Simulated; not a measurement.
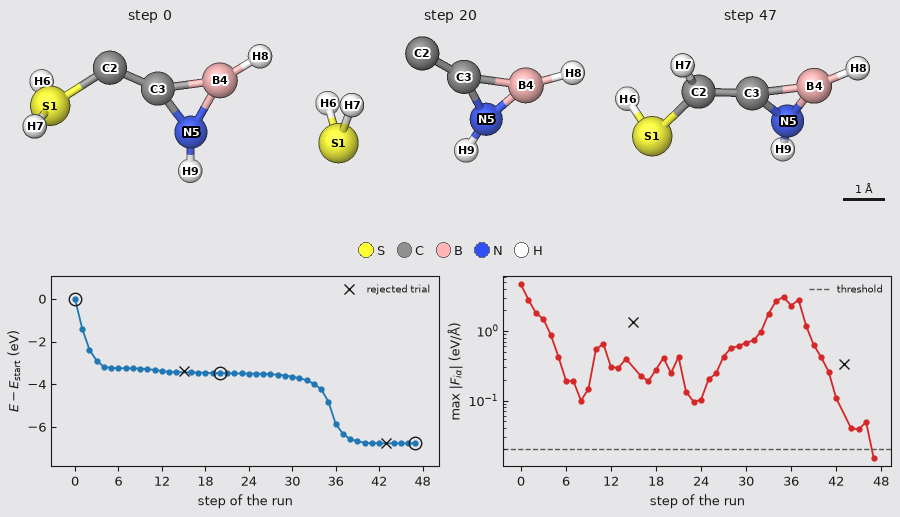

Frames of a relaxation of C₂H₄BNS, marked on the history of the run. The picture is a ball-and-stick view, seen at a tilt.

The run was meant to prepare an end point of a later path (hydrogen shift) calculation, from a guessed geometry; whether the relaxed structure still is that end point isn't judged here.

The calculation used RKS B3LYP/def2-SVP.

Input file:
```yaml
crystal:
  periodic: [false, false, false]
  atoms:
    - { symbol: S, position_ang: [-0.6969, 1.214, 1.9752] }
    - { symbol: C, position_ang: [0.47, 0.7991, 0.7394] }
    - { symbol: C, position_ang: [0.198, -0.1916, -0.1122] }
    - { symbol: B, position_ang: [0.7465, -1.0544, -1.2485] }
    - { symbol: "N", position_ang: [-0.6593, -1.2546, -0.6056] }
    - { symbol: H, position_ang: [-1.3519, 2.1991, 1.0909] }
    - { symbol: H, position_ang: [-0.22619, 0.71512, 3.17267] }
    - { symbol: H, position_ang: [1.5098, -1.3587, -2.0638] }
    - { symbol: H, position_ang: [-1.5654, -1.7402, -0.4829] }
basis:
  gaussian: { orbitals: def2-SVP }
hamiltonian:
  xc: b3lyp
relax:
  f_tol: 0.02
  max_steps: 50
```

Command:
```bash
dft run input.yaml --threads 2 --pin off --max-ram 3072MiB --backend cpu --events-out ev --progress --plain --runs-dir out
```

Q: What happens along the run?

A: H7 moves most after the best rigid fit: 1.90 Å. By element the largest moves are H 1.90 Å, S 0.89 Å, C 0.66 Å, B 0.29 Å, N 0.29 Å. Near-neighbour distances that change, for instance: C2–H7 2.532 → 1.093 Å, S1–H7 1.380 → 2.501 Å, B4–N5 1.559 → 1.375 Å, S1–H6 1.477 → 1.359 Å. New bonds form: C2–H7 (2.53 → 1.09 Å). Bonds break: S1–H7 (1.38 → 2.50 Å). Among the angles between lasting bonds that change: C2–C3–B4 145.1° → 167.0°, C2–C3–N5 151.7° → 137.1°, C3–N5–H9 145.1° → 135.3°. Over 45 accepted moves (47 points after the start) the energy falls by 6.767 eV. Largest force component: 4.6 eV/Å at the start, 0.015 eV/Å at the end. The line search rejected the trial steps at points 15, 43 of the run, counted from 0. Cost: 3.3 min on 2 threads of AMD EPYC 7R43 64-Core Processor (Zen 3), on a shared host, peak memory 0.21 GiB. From step 0 to 20: S1 moves most (1.02 Å), energy −3.479 eV. From step 20 to 47: H7 moves most (1.46 Å), energy −3.288 eV.

| step | E − E(0), eV | largest force component, eV/Å | note |
| --- | --- | --- | --- |
| 0 | 0.0000 | 4.6265 |  |
| 1 | -1.3961 | 2.7996 |  |
| 2 | -2.3833 | 1.7911 |  |
| 3 | -2.9057 | 1.4737 |  |
| 4 | -3.1828 | 0.8630 |  |
| 5 | -3.2343 | 0.4234 |  |
| 6 | -3.2487 | 0.1936 |  |
| 7 | -3.2525 | 0.1894 |  |
| 8 | -3.2568 | 0.0999 |  |
| 9 | -3.2650 | 0.1464 |  |
| 10 | -3.2905 | 0.5503 |  |
| 12 | -3.3812 | 0.3012 |  |
| 14 | -3.4310 | 0.3973 |  |
| 16 | -3.4449 | 0.2232 |  |
| 18 | -3.4630 | 0.2777 |  |
| 20 | -3.4794 | 0.2467 |  |
| 22 | -3.4928 | 0.1346 |  |
| 24 | -3.4974 | 0.1022 |  |
| 26 | -3.5105 | 0.2443 |  |
| 28 | -3.5536 | 0.5668 |  |
| 29 | -3.5921 | 0.6035 |  |
| 31 | -3.7124 | 0.7272 |  |
| 33 | -3.9834 | 1.7562 |  |
| 35 | -4.8145 | 3.0558 |  |
| 37 | -6.3223 | 2.7781 |  |
| 39 | -6.6603 | 0.6318 |  |
| 41 | -6.7584 | 0.2601 |  |
| 43 | -6.7621 | 0.3333 | rejected |
| 45 | -6.7665 | 0.0386 |  |
| 47 | -6.7671 | 0.0151 |  |
